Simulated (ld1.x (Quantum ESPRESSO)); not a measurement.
# Run report: Hf, pseudopotential generation

- system: hafnium (Hf, Z = 72), core [Xe] 4f14, reference valence 5d2 6s1.5 6p0 (an ion of charge +0.5), valence charge 4.
- method: PAW potential, PBE, scalar-relativistic, made with ld1.x (Quantum ESPRESSO) 7.5

## The input
```
 &input
   title='Hf', zed=72., rel=1, dft='PBE', iswitch=3,
   config='[Xe] 4f14 5d2 6s1.5 6p0',
   nld=3, rlderiv=5.20, eminld=-3.0, emaxld=5.0, deld=0.02
 /
 &inputp
   pseudotype=3, lpaw=.true., tm=.true., lloc=-1, rcloc=2.80,
   nlcc=.true., new_core_ps=.true., rcore=1.50,
   which_augfun='PSQ', rmatch_augfun_nc=.true.,
   file_pseudopw='Hf.UPF', file_wfcaegen='ae.wfc', file_wfcncgen='nc.wfc', file_beta='beta', file_chi='chi', file_wfcusgen='us.wfc'
 /
6
6S  1  0   1.50   0.00  3.00  3.25  0.0
6S  1  0   0.00   1.20  3.00  3.25  0.0
6P  2  1   0.00   0.00  3.85  4.80  0.0
6P  2  1   0.00   0.85  3.85  4.80  0.0
5D  3  2   2.00   0.00  2.10  2.65  0.0
5D  3  2   0.00   0.55  2.10  2.65  0.0
 &test
   configts(1)='5d2 6s1.5 6p0'
 /
```

Hardware: 1 CPU thread, shared host.

Launched with:
```bash
ld1.x < Hf.in > Hf.out
```

## The program's output
```
     Program LD1 v.7.5
     --------------------------- All-electron run ----------------------------

     Hf
     scalar relativistic calculation

     atomic number is 72.00
     dft =PBE   lsd =0 sic =0 latt =0  beta=0.20 tr2=1.0E-14
     Exchange-correlation= PBE
                           (   1   4   3   4   0   0   0)
     mesh =1271 r(mesh) =  99.31870 a.u. xmin = -7.00 dx = 0.01250
     1 Ry =  13.60569312 eV, c = 137.03599908

     n l     nl                  e(Ry)          e(Ha)          e(eV)
     1 0     1S 1( 2.00)     -4798.8547     -2399.4273    -65291.7439
     2 0     2S 1( 2.00)      -820.8879      -410.4439    -11168.7483
     2 1     2P 1( 6.00)      -720.7581      -360.3790     -9806.4133
     3 0     3S 1( 2.00)      -187.2292       -93.6146     -2547.3830
     3 1     3P 1( 6.00)      -157.3209       -78.6604     -2140.4592
     4 0     4S 1( 2.00)       -37.9139       -18.9570      -515.8450
     4 1     4P 1( 6.00)       -28.1040       -14.0520      -382.3738
     3 2     3D 1(10.00)      -121.9453       -60.9727     -1659.1508
     5 0     5S 1( 2.00)        -5.1676        -2.5838       -70.3083
     5 1     5P 1( 6.00)        -2.8574        -1.4287       -38.8766
     4 2     4D 1(10.00)       -15.4321        -7.7161      -209.9649
     4 3     4F 1(14.00)        -1.4794        -0.7397       -20.1277
     5 2     5D 1( 2.00)        -0.4269        -0.2134        -5.8080
     6 0     6S 1( 1.50)        -0.5842        -0.2921        -7.9484
     6 1     6P 1( 0.00)        -0.2772        -0.1386        -3.7720

     final scf error:  3.1E-15 reached in  33 iterations

     Etot =  -30156.203808 Ry,  -15078.101904 Ha, -410296.054760 eV

     Ekin =   33046.465292 Ry,   16523.232646 Ha,  449620.065557 eV
     Encl =  -74382.831759 Ry,  -37191.415880 Ha,-1012029.982538 eV
     Eh   =   11795.162050 Ry,    5897.581025 Ha,  160481.355188 eV
     Exc  =    -614.999390 Ry,    -307.499695 Ha,   -8367.492967 eV

     normalization and overlap integrals

     s(1S/1S) =  1.000000  <r> =   0.0190  <r2> =    0.0005  r(max) =   0.0120
     s(2S/2S) =  1.000000  <r> =   0.0804  <r2> =    0.0076  r(max) =   0.0679
     s(2P/2P) =  1.000000  <r> =   0.0717  <r2> =    0.0063  r(max) =   0.0556
     s(3S/3S) =  1.000000  <r> =   0.2086  <r2> =    0.0498  r(max) =   0.1917
     s(3P/3P) =  1.000000  <r> =   0.2085  <r2> =    0.0504  r(max) =   0.1893
     s(4S/4S) =  1.000000  <r> =   0.4682  <r2> =    0.2475  r(max) =   0.4375
     s(4P/4P) =  1.000000  <r> =   0.4976  <r2> =    0.2818  r(max) =   0.4599
     s(3D/3D) =  1.000000  <r> =   0.1890  <r2> =    0.0419  r(max) =   0.1550
     s(5S/5S) =  1.000000  <r> =   1.1350  <r2> =    1.4500  r(max) =   1.0109
     s(5P/5P) =  1.000000  <r> =   1.3422  <r2> =    2.0499  r(max) =   1.1599
     s(4D/4D) =  1.000000  <r> =   0.5352  <r2> =    0.3323  r(max) =   0.4716
     s(4F/4F) =  1.000000  <r> =   0.6772  <r2> =    0.5952  r(max) =   0.4542
     s(5D/5D) =  1.000000  <r> =   2.3799  <r2> =    6.9484  r(max) =   1.6876
     s(6S/6S) =  1.000000  <r> =   3.3176  <r2> =   12.4733  r(max) =   2.8529
     s(6P/6P) =  1.000000  <r> =   4.5552  <r2> =   23.7018  r(max) =   3.8032

     ------------------------ End of All-electron run ------------------------

     --------------------- Generating PAW atomic setup --------------------

      Generating local potential from pseudized AE potential:
      Matching radius rcloc =   2.8000

      Local pseudo, rcloc= 2.782 Estimated cut-off energy=     3.06 Ry

      Computing core charge for nlcc:

       r > 1.51 : true rho core
      Core charge pseudized with two Bessel functions
      Integrated core pseudo-charge :  17.51
      Wfc-us  6S rcutus= 3.233  Estimated cut-off energy=     4.46 Ry
      Wfc-us  6S rcutus= 3.233  Estimated cut-off energy=     8.86 Ry
      Wfc-us  6P rcutus= 4.823  Estimated cut-off energy=     3.38 Ry
      Wfc-us  6P rcutus= 4.823  Estimated cut-off energy=     7.06 Ry
      Wfc-us  5D rcutus= 2.647  Estimated cut-off energy=    16.41 Ry
      Wfc-us  5D rcutus= 2.647  Estimated cut-off energy=    26.08 Ry

     Required augmentation: PSQ   radius:    4.800000

     Q pseudized with Bessel functions
     Expected ecutrho=      94.1948 due to l1=  2   l2=  2

 %%%%%%%%%%%%%%%%%%%%%%%%%%%%%%%%%%%%%%%%%%%%%%%%%%%%%%%%%%%%%%%%%%%%%%%%%%%%%%
     Error in routine new_paw_hamiltonian (1):
     negative rho
 %%%%%%%%%%%%%%%%%%%%%%%%%%%%%%%%%%%%%%%%%%%%%%%%%%%%%%%%%%%%%%%%%%%%%%%%%%%%%%

     stopping ...
```

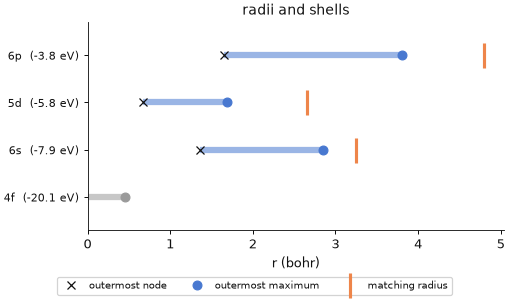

Figure 1. Outer shells of the all-electron reference atom: each bar runs from the outermost node (or the nucleus) to the outermost maximum of u(r); the tick is the radius chosen for the pseudo-wave. Shells without a tick have no pseudo-wave of their own. Levels, nodes and maxima are from ld1.x, scalar-relativistic.

- Radii against the shells: 6s: 3.25 bohr, outside the maximum; 5d: 2.65 bohr, outside the maximum; 6p: 4.80 bohr, outside the maximum.

## What the run reported

- outcome: ended with an error

## What went wrong

The generator stopped with the message “new_paw_hamiltonian: negative rho”. In words: the spherical valence density built from the smooth waves and the augmentation charge turned negative at some radius.

The run behind this lasted 0.23 s of wall time on one thread (processor not recorded).
